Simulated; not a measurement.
**Hg$_{2}$SeO: Wannier-function calculation**

Hg$_{2}$SeO (P-4m2, 4 atoms in the cell), computed with maximally localised Wannier functions of PBE bands, plane waves, PAW, no spin polarisation.

The structure was built on a prototype by a generator; it need not be a known phase. The geometry comes from this level: r2SCAN. It belongs to a series of runs on one base structure; here: metal d and anion p. Figures and captions count atoms from 1; the log counts them from 0 in places.

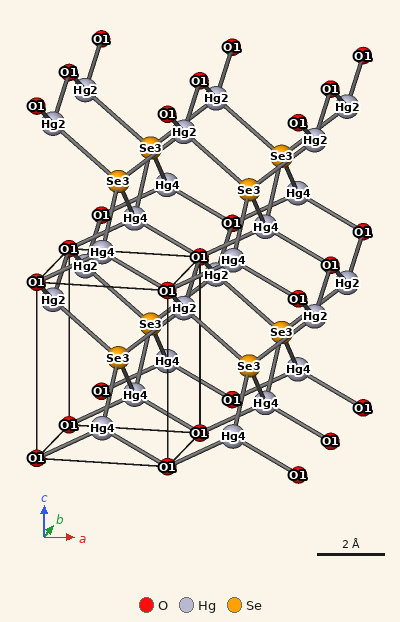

Fig. 1: The structure as given in the input (ball-and-stick view of the cell of the calculation, repeated 2 × 2 × 2, seen slightly off an axis; atoms are numbered from 1 in the order of the input). An atom can appear more than once, as a periodic image.

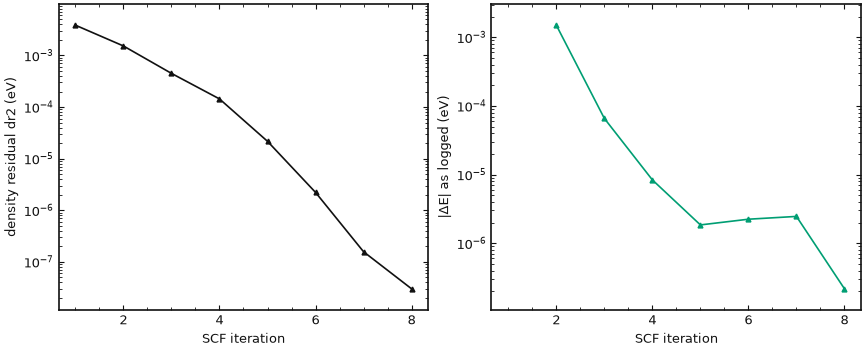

Fig. 2: Convergence of the self-consistent field: density residual dr2 and size of the energy change against the SCF iteration. The residual falls at every step.

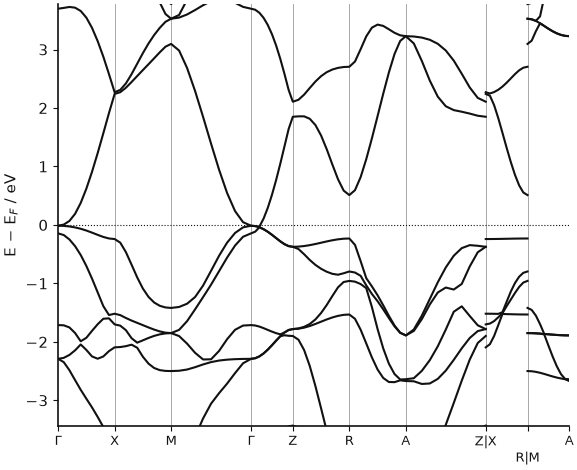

Fig. 3: Band structure along Γ–X–M–Γ–Z–R–A–Z|X–R|M–A, with energies from the Fermi level.

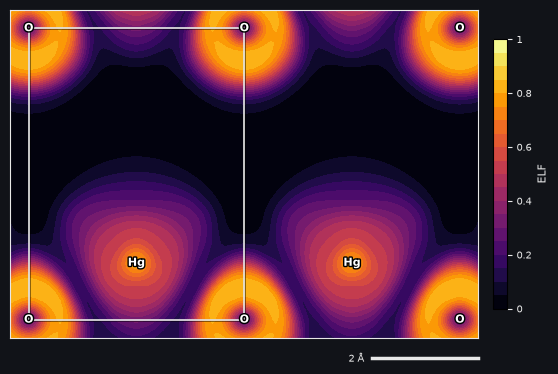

Fig. 4: ELF on the (010) plane of the conventional cell. Atoms in the plane: O and Hg. Hg–O (2.30 Å): the ELF peaks at about 0.85 in the valence shell of O, 0.6 Å from its nucleus, and drops to about 0.15 between the two atoms. The strong features right at Hg lie inside the PAW spheres (semicore, d or f shells) and say nothing about bonding. The fields are those of the smooth PAW valence density.

The input that produced these results follows, with the program's output.

## Input
```yaml
crystal:
  lattice:
    - [4.0755801229, 0.0, 0.0]
    - [0.0, 4.0755801229, 0.0]
    - [0.0, 0.0, 5.5108814393]
  atoms:
    - { symbol: O, position: [0.0, 0.0, 0.0] }
    - { symbol: Hg, position: [0.0, 0.5, 0.8050886503] }
    - { symbol: Se, position: [0.5, 0.5, 0.5] }
    - { symbol: Hg, position: [0.5, 0.0, 0.1949113497] }
kpoints:
  mp_grid: { grid: [6, 6, 4] }
  band_path:
    path:
      - [[0.0, 0.0, 0.0], [0.0, 0.5, 0.0], [0.5, 0.5, -1.629970602863e-32], [0.0, 0.0, 0.0], [-1.336970074549e-49, 0.0, 0.5], [-1.336970074549e-49, 0.5, 0.5], [0.5, 0.5, 0.5], [-1.336970074549e-49, 0.0, 0.5]]
      - [[0.0, 0.5, 0.0], [-1.336970074549e-49, 0.5, 0.5]]
      - [[0.5, 0.5, -1.629970602863e-32], [0.5, 0.5, 0.5]]
    npoints: 10
hamiltonian:
  xc: pbe
scf:
  occupations: { method: fermi_dirac, width: 0.02 }
  n_extra_bands: 6
output:
  forces: false
  stress: false
  eigenvalues: true
  wannier:
    kmesh: [4, 4, 4]
    projections:
      - { species: Hg, l: d, shell: 5 }
      - { species: O, l: p, shell: 2 }
      - { species: Se, l: p, shell: 4 }
    minimise: true
    write_hr: true
    conv_tol: 1.0e-08
    max_iter: 3000
  write_density: true
  write_potential: true
  elf: true
  volumetric_format: npy
```

## File wannier.win
```
! dft wannier90 interface
! projections by site (counted from 0) and shell: 1 5D, 3 5D, 0 2P, 2 4P
! states of the run's bands (counted from 1): combinations of 16-32
! their least projectability: 0.7266
num_bands = 16
num_wann  = 16
num_iter  = 2000
conv_tol = 1e-8
conv_window = 5
guiding_centres = true
write_hr = true

begin unit_cell_cart
Ang
             4.0755801229                      0.0                      0.0
                      0.0             4.0755801229                      0.0
                      0.0                      0.0             5.5108814393
end unit_cell_cart

begin atoms_frac
O                        0.0                      0.0                      0.0
Hg                       0.0                      0.5             0.8050886503
Se                       0.5                      0.5                      0.5
Hg                       0.5                      0.0             0.1949113497
end atoms_frac

mp_grid = 4 4 4
```

Command:
```bash
dft run input.yaml --threads 4 --pin off --max-ram 3686MiB --backend cpu --events-out ev --progress --plain --runs-dir out
```

## Output
```
scf.n_extra_bands = 6 over 31 filled bands (N_el = 62.0): the run solves 37 bands
Engine: dft, aarch64-unknown-linux-gnu
Pseudopotentials: kind: paw
Pseudopotential: O, paw, valence charge 6, recommended cutoff 420 eV (normal), O.paw
Pseudopotential: Hg, paw, valence charge 20, recommended cutoff 420 eV (normal), Hg.paw
Pseudopotential: Se, paw, valence charge 16, recommended cutoff 420 eV (normal), Se.paw
Functional definition: PBE
  parameter kappa = 0.804
  parameter beta = 0.06672455060314922
  exchange = pbe_x(kappa = kappa, mu = beta*pi^2/3)
  correlation = pbe_c(beta = beta)
Crystal: 4 atoms, lattice volume = 91.538 Å³
Basis set: ecut = 420 eV, 1819 PW (Γ)
Bands: 37, of which v1, the nominal top of the filled ones, is band 31 counted from 1 (30 counted from 0)
Symmetry: 8 space group operations
Space group: P-4m2 (ITA 115), of the structure as read, at distance tolerance 4.5e-5 Å
k-points: 30 of 144 (time reversal used)
Non-local potential: O, projectors of the file, l = 0: 2, l = 1: 2, l = 2: 1
Non-local potential: Hg, projectors of the file, l = 0: 3, l = 1: 2, l = 2: 2, l = 3: 1
Non-local potential: Se, projectors of the file, l = 0: 2, l = 1: 2, l = 2: 3, l = 3: 1
PAW form: soft (Blöchl's): semilocal exchange-correlation on the pseudo side does not see the compensation charge
PAW one-centre angular grid: O, 110 points (default); XC on 64 Gauss nodes
PAW one-centre angular grid: Hg, 590 points (default); XC on 64 Gauss nodes
PAW one-centre angular grid: Se, 590 points (default); XC on 64 Gauss nodes
Initial density: superposition of atomic densities (neutral atoms: chi_scale 0, normalization atom), corrected by the library's trained network
Initial wavefunctions: pseudopotential atomic-orbital guess
Functional: x = pbe(κ = 0.804, μ = 0.2195149727645171), c = pbe(β = 0.06672455060314922)
SCF iter   1: F=—  HF=-33661.440318 eV  |F-HF|=—  |Δ(HF+E_count)|=         —  Δρ=1.76e-3  dr2=3.87e-3  ethr=1.77e-3  ⟨swp⟩=6.0  Hψ=4155  notcnv=0
preconditioner: auto → Resta (q_TF=auto, 2.557 Å⁻¹)  ε∞=5.5  [insulator: Δε(μ)=0.266 eV  Ē_g=10.923 eV  σ=0.020 eV  W_gap=0.65  n_scr=28 (ndim 8)  ℏωp=23.3 eV  f_vac=0.142  D(μ)=0.51/eV (n_scr^D=0)  ε∞_Penn≈5.5]
SCF iter   2: F=—  HF=-33661.441819 eV  |F-HF|=—  |Δ(HF+E_count)|=   1.50e-3  Δρ=1.04e-3  dr2=1.53e-3  ethr=6.24e-6  ⟨swp⟩=2.0  Hψ=1992  notcnv=0  defer=28
SCF iter   3: F=—  HF=-33661.441885 eV  |F-HF|=—  |Δ(HF+E_count)|=   6.58e-5  Δρ=6.24e-4  dr2=4.50e-4  ethr=2.47e-6  ⟨swp⟩=2.1  Hψ=1728  notcnv=0  defer=28
SCF iter   4: F=—  HF=-33661.441876 eV  |F-HF|=—  |Δ(HF+E_count)|=   8.37e-6  Δρ=3.67e-4  dr2=1.44e-4  ethr=7.26e-7  ⟨swp⟩=2.0  Hψ=1593  notcnv=0  defer=28
SCF iter   5: F=—  HF=-33661.441878 eV  |F-HF|=—  |Δ(HF+E_count)|=   1.85e-6  Δρ=1.06e-4  dr2=2.17e-5  ethr=2.33e-7  ⟨swp⟩=2.0  Hψ=1306  notcnv=0  defer=28
SCF iter   6: F=—  HF=-33661.441876 eV  |F-HF|=—  |Δ(HF+E_count)|=   2.24e-6  Δρ=3.43e-5  dr2=2.22e-6  ethr=3.50e-8  ⟨swp⟩=2.0  Hψ=1533  notcnv=0  defer=28
SCF iter   7: F=—  HF=-33661.441879 eV  |F-HF|=—  |Δ(HF+E_count)|=   2.46e-6  Δρ=1.11e-5  dr2=1.57e-7  ethr=3.58e-9  ⟨swp⟩=2.0  Hψ=1580  notcnv=0  defer=28
SCF iter   8: F=-33661.441879 eV  HF=-33661.441879 eV  |F-HF|=9.85e-9  |Δ(HF+E_count)|=   2.17e-7  Δρ=5.59e-6  dr2=3.00e-8  ethr=1.61e-10  ⟨swp⟩=6.7  Hψ=3172  notcnv=0
SCF 1 converged in 8 iterations: F = -33661.441879 eV  dr2 = 3.00e-8
  greatest PAW one-centre occupation: 1.000 electrons in one spin orbital (limit 2), on the Hg atom at site 3 (counted from 0), in its partial waves of l = 0
NSCF: frozen V_eff on 93 k-points
NSCF: frozen V_eff on 21 k-points
the Wannier pass solved 21 of the 64 points of its mesh, and has the states at the others by symmetry: states obtained by the crystal's operations at points that were solved too leave a residual of 3.87e-13 eV (read by the count's bands and the next), within 8.33e-6 eV
NSCF: frozen V_eff on 21 k-points
the Wannier pass solved 21 of the 64 points of its mesh, and has the states at the others by symmetry: states obtained by the crystal's operations at points that were solved too leave a residual of 3.98e-13 eV (read by the count's bands and the next), within 8.33e-6 eV
SCF converged after 8 iterations
Free energy (F): -33661.441879 eV
Harris-Foulkes:  -33661.441879 eV  (|F-HF|=9.85e-9)
Internal energy: -33661.441205 eV  (E = F + TS)
E sigma→0 (E₀):  -33661.441542 eV
Entropy (-TS):   -0.000674 eV (-0.168 meV/atom)
Fermi energy:    9.075006 eV
--- Per-component energies (eV) ---
  E_band       = -1320.614514
  E_kinetic    = 1496.082322
  E_local      = -8914.572631  (includes V_loc(G=0)·N_el)
  E_nonlocal   = -399.326430
  E_hartree    = 3953.869911
  E_xc         = -616.271934
  E_vxc        = -713.501343  (∫ρ·V_xc dr)
  E_paw        = -21957.518555  (= ΣΔE_a)
  E_vpaw       = -697.049995  (= ΣTr[D̂ρ^β])
  E_aug_tail   = 0.003771  (compensation charges beyond the density's cutoff)
  E_ewald      = -7223.707658
  E_smearing   = -0.000674  (= −TS)
  E_closure    = 0.000000  (closes the sum)
  Σ components = -33661.441879   (vs F -33661.441879, Δ=0.00e0)
--- Band table (eV; the first three rows and the last of 30) ---
  k-point 0: bands = ["-104.7537", "-104.7536", "-53.2879", "-53.2879", "-53.2532", "-53.2505", "-53.1771", "-53.1771", "-38.1197", "-38.1058", "-38.1058", "-38.0539", "-38.0508", "-8.2455", "-3.7617", "2.3548", "2.3548", "2.4754", "2.5019", "3.0732", "3.0732", "3.1488", "3.2125", "3.5248", "3.7766", "4.9268", "6.7850", "6.7850", "7.3623", "8.9306", "9.0619", "9.0619", "12.7727", "13.2094", "16.9518", "17.0085", "17.0085"]
  k-point 1: bands = ["-104.7537", "-104.7536", "-53.2879", "-53.2879", "-53.2531", "-53.2506", "-53.1771", "-53.1771", "-38.1197", "-38.1058", "-38.1058", "-38.0539", "-38.0508", "-8.2420", "-3.7435", "2.3273", "2.4163", "2.4163", "2.5162", "2.9525", "2.9525", "3.0936", "3.2263", "3.5100", "3.5384", "5.3540", "7.0167", "7.0167", "7.2508", "8.9068", "8.9068", "9.5873", "12.3383", "13.4424", "15.6384", "16.4098", "16.4098"]
  k-point 2: bands = ["-104.7537", "-104.7536", "-53.2878", "-53.2878", "-53.2530", "-53.2506", "-53.1771", "-53.1771", "-38.1197", "-38.1058", "-38.1058", "-38.0539", "-38.0508", "-8.2385", "-3.7249", "2.1610", "2.5182", "2.5182", "2.5350", "2.7951", "2.7951", "3.0488", "3.2418", "3.4284", "3.4936", "5.6435", "7.1762", "7.2940", "7.2940", "8.7009", "8.7009", "10.9248", "11.1822", "14.0021", "14.4239", "16.0183", "16.0183"]
  k-point 29: bands = ["-104.7536", "-104.7536", "-53.2896", "-53.2872", "-53.2517", "-53.2517", "-53.1793", "-53.1762", "-38.1195", "-38.1059", "-38.1059", "-38.0537", "-38.0509", "-8.0679", "-3.3436", "2.5381", "2.5381", "2.5768", "3.1729", "3.1729", "3.2672", "3.2672", "3.3490", "3.6650", "4.0577", "4.4408", "4.4408", "6.4056", "6.4366", "7.1859", "7.1859", "12.3028", "12.3028", "14.1861", "15.5318", "15.8450", "16.4371"]
Wannier search: line search 1 of at most 3000: gauge-dependent spread (as the search counts it) 0.9070534 Å², largest recent change 2.4e-1 Å² and fall left 2.0e-4 Å² against conv_tol 1.0e-8 Å², 0 stops escaped
WARN: [file] 40 periodic images of 32 elements of H(R) lie 4.88e-4 to 1.95e-3 Å beyond their element's nearest image, near the 9.77e-4 Å window within which an element is shared among its images; whether they share it moves the interpolated H(k) by 1.4e-3 eV (Frobenius norm, root mean square over the Brillouin zone); at the model's own mesh points H(k) does not change
```

## File rho_z.tsv
```
# z_ang	rho[e/angstrom^3]
# format = dft-planar-average/11
# lattice	4.075580123	0.000000000	0.000000000
# lattice	0.000000000	4.075580123	0.000000000
# lattice	0.000000000	0.000000000	5.510881439
# sites	4
# site	8	0.000000000	0.000000000	0.000000000
# site	80	0.000000000	2.037790061	4.436748100
# site	34	2.037790061	2.037790061	2.755440720
# site	80	2.037790061	0.000000000	1.074133339
0.000000	5.238631e-1
0.137772	5.162567e-1
0.275544	5.096192e-1
0.413316	5.413227e-1
0.551088	6.412793e-1
0.688860	8.008573e-1
0.826632	9.729701e-1
0.964404	1.097596e0
1.102176	1.125548e0
1.239948	1.041184e0
1.377720	8.710814e-1
1.515492	6.654993e-1
1.653264	4.750048e-1
1.791036	3.361802e-1
1.928809	2.640291e-1
2.066581	2.567444e-1
2.204353	3.147279e-1
2.342125	4.663075e-1
2.479897	7.376238e-1
2.617669	1.051219e0
2.755441	1.198703e0
2.893213	1.051219e0
3.030985	7.376238e-1
3.168757	4.663075e-1
3.306529	3.147279e-1
3.444301	2.567444e-1
3.582073	2.640291e-1
3.719845	3.361802e-1
3.857617	4.750048e-1
3.995389	6.654993e-1
4.133161	8.710814e-1
4.270933	1.041184e0
4.408705	1.125548e0
4.546477	1.097596e0
4.684249	9.729701e-1
4.822021	8.008573e-1
4.959793	6.412793e-1
5.097565	5.413227e-1
5.235337	5.096192e-1
5.373109	5.162567e-1
```

## File v_z.tsv
```
# z_ang	v_es[eV]	v_tot[eV]
# format = dft-planar-average/11
# xc	pbe
# density_cutoff_ev	1680
# datasets	O=:simpson_from_first_knot:soft	Hg=:simpson_from_first_knot:soft	Se=:simpson_from_first_knot:soft
# lattice	4.075580123	0.000000000	0.000000000
# lattice	0.000000000	4.075580123	0.000000000
# lattice	0.000000000	0.000000000	5.510881439
# sites	4
# site	8	0.000000000	0.000000000	0.000000000
# site	80	0.000000000	2.037790061	4.436748100
# site	34	2.037790061	2.037790061	2.755440720
# site	80	2.037790061	0.000000000	1.074133339
0.000000	6.895392e0	-3.106039e0
0.137772	6.798748e0	-3.235117e0
0.275544	6.482863e0	-3.625304e0
0.413316	6.013016e0	-4.156531e0
0.551088	5.647002e0	-4.550746e0
0.688860	5.348406e0	-4.854795e0
0.826632	4.879673e0	-5.321058e0
0.964404	4.553582e0	-5.613368e0
1.102176	4.495429e0	-5.584131e0
1.239948	4.689062e0	-5.238637e0
1.377720	5.171386e0	-4.533079e0
1.515492	5.945225e0	-3.500057e0
1.653264	6.959853e0	-2.214081e0
1.791036	7.944019e0	-9.961055e-1
1.928809	8.523706e0	-2.514790e-1
2.066581	8.660798e0	-4.052338e-2
2.204353	8.621293e0	-1.156722e-1
2.342125	8.624869e0	-2.508868e-1
2.479897	8.666399e0	-3.887003e-1
2.617669	8.698996e0	-4.873247e-1
2.755441	8.711982e0	-5.230160e-1
2.893213	8.698996e0	-4.873247e-1
3.030985	8.666399e0	-3.887003e-1
3.168757	8.624869e0	-2.508868e-1
3.306529	8.621293e0	-1.156722e-1
3.444301	8.660798e0	-4.052338e-2
3.582073	8.523706e0	-2.514790e-1
3.719845	7.944019e0	-9.961055e-1
3.857617	6.959853e0	-2.214081e0
3.995389	5.945225e0	-3.500057e0
4.133161	5.171386e0	-4.533079e0
4.270933	4.689062e0	-5.238637e0
4.408705	4.495429e0	-5.584131e0
4.546477	4.553582e0	-5.613368e0
4.684249	4.879673e0	-5.321058e0
4.822021	5.348406e0	-4.854795e0
4.959793	5.647002e0	-4.550746e0
5.097565	6.013016e0	-4.156531e0
5.235337	6.482863e0	-3.625304e0
5.373109	6.798748e0	-3.235117e0
```

## File wannier.spreads.toml
```
omega_i_ang2 = 18.91294816350478
omega_d_ang2 = 0.015015615199866328
omega_od_ang2 = 0.8700300435711037
omega_total_ang2 = 19.79799382227575
least_projectability = 0.7265663704488616
b_vectors_match_mmn = true
n_iter = 59
converged = true
rejected_fitted_steps = 1

[[wannier]]
r = [-0.0000012997979139400818, 2.037783593319118, 4.4313188622897215]
spread = 0.7528127052800535

[[wannier]]
r = [2.037792083089313, -0.00000322669665739547, 1.0796561060037744]
spread = 0.7533773843516629

[[wannier]]
r = [0.000001275017079238505, 2.0378622168424814, 4.395062544833298]
spread = 0.7886403280393601

[[wannier]]
r = [2.0377598355436577, 0.000003168189321753273, 1.1156939175810185]
spread = 0.7887288923482005

[[wannier]]
r = [-0.00000005446990735469789, 2.0377347482238983, 4.460854972925518]
spread = 0.8084041876778443

[[wannier]]
r = [2.037817479941966, -0.0000034331432495042216, 1.0499422549319857]
spread = 0.8115279489869414

[[wannier]]
r = [0.000005632078104203118, 2.037774001444573, 4.402903233161528]
spread = 0.8264632840381445

[[wannier]]
r = [2.0377896832932487, 0.029174163894330293, 1.0831594207516155]
spread = 0.8636345928058189

[[wannier]]
r = [2.037791080677593, -0.029170393688476338, 1.0824962848279005]
spread = 0.86472564006126

[[wannier]]
r = [-0.0000055772289282766855, 2.0377963815665074, 4.4530687322425955]
spread = 0.9059160448821046

[[wannier]]
r = [0.0000007895437540040608, 0.10140496561650236, -0.048535793005871256]
spread = 1.3600147325601422

[[wannier]]
r = [0.0000002419194180176464, -0.10140476797767167, -0.04852369107842562]
spread = 1.3600149255677718

[[wannier]]
r = [-0.0000010193985539081647, 0.0000006397555545455012, 0.09649349515926368]
spread = 1.3602064628559454

[[wannier]]
r = [2.037784607380043, 2.037789745540526, 2.9802514801426163]
spread = 2.3957008039678698

[[wannier]]
r = [2.0377930786131686, 1.8231947496406906, 2.6408645011082448]
spread = 2.5789054077677793

[[wannier]]
r = [2.0377921248760096, 2.2523842684881004, 2.640877584180931]
spread = 2.5789204810851025

[[curvature_check]]
after_line_search = 12
omega_tilde_before_ang2 = 0.9026047369452034
krylov_steps = 52
lowest_ritz_value_ang2 = -0.020032473344798466
residual_ang2 = 2.7462280636898764e-16
settled = true
first_negative_step = 5
curvature_along_ang2 = -0.025015087570507636
angle_rad = 0.6111556783532311
omega_tilde_after_ang2 = 0.8972461811152036
outcome = "escaped"

[[curvature_check]]
after_line_search = 34
omega_tilde_before_ang2 = 0.8850485040969671
krylov_steps = 45
lowest_ritz_value_ang2 = -9.824675731277583e-6
residual_ang2 = 6.601932535132363e-14
settled = true
first_negative_step = 18
curvature_along_ang2 = -9.824675731277588e-6
angle_rad = 0.25526225814294445
omega_tilde_after_ang2 = 0.8850480668978645
outcome = "escaped"

[[curvature_check]]
after_line_search = 59
omega_tilde_before_ang2 = 0.8850456587709701
krylov_steps = 44
lowest_ritz_value_ang2 = 1.317262767679333e-5
residual_ang2 = 1.29306923870382e-13
settled = true
outcome = "no-negative-curvature"
```

## Key numbers

```csv
quantity,value
outcome,converged
space group (tolerance 0.01 Å),P-4m2 (115)
electrons treated,62
free energy,−33661.4419 eV
total spread of the Wannier functions,19.798 Å²
Fermi energy,9.075 eV
band gap,none (metallic)
hardware,"4 threads of Arm Neoverse V2, 24 GiB of memory available, shared host"
wall time,9.1 s (CPU time 34 s)
peak memory,0.49 GiB
```

Spin–orbit coupling is left out, which matters for Hg.
